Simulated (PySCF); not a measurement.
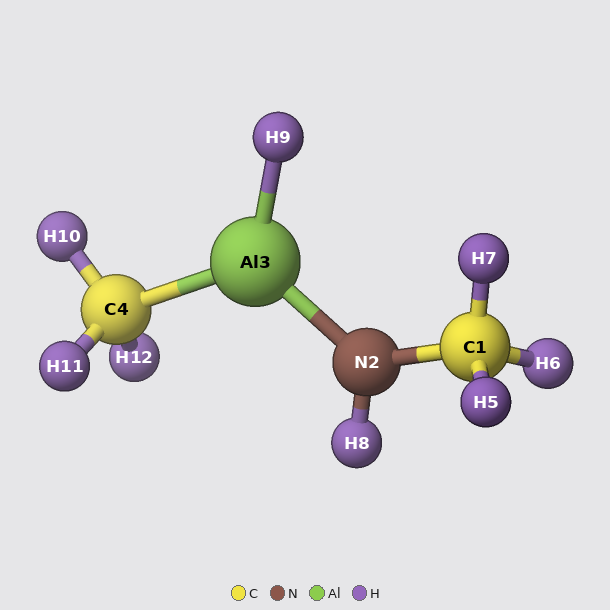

Computed geometry: PBE0-D3(BJ)/def2-SVP optimisation. No frequency run is at hand to confirm it as a minimum. Properties computed with B3LYP/pcJ-1 indirect spin-spin coupling, non-relativistic, gas phase (PySCF 2.14.0). Isotopes: 27Al, 13C, 1H, 15N.

Give the spin–spin coupling constants of these pairs, with the number of bonds between them: C1/N2, N2/H8, N2/Al3, N2/H9, N2/H7, N2/C4, N2/H10.

```tsv
pair	bonds apart	J (Hz)
C1, N2	1	−8.9
N2, H8	1	−74.4
N2, Al3	1	−42.2
N2, H9	2	−11.3
N2, H7	2	−2.2
N2, C4	2	−4.1
N2, H10	3	−2.6
```

The B3LYP/pcJ-1 indirect spin-spin coupling run behind this (12 atoms in its input) took 28 s on one thread (processor not recorded).
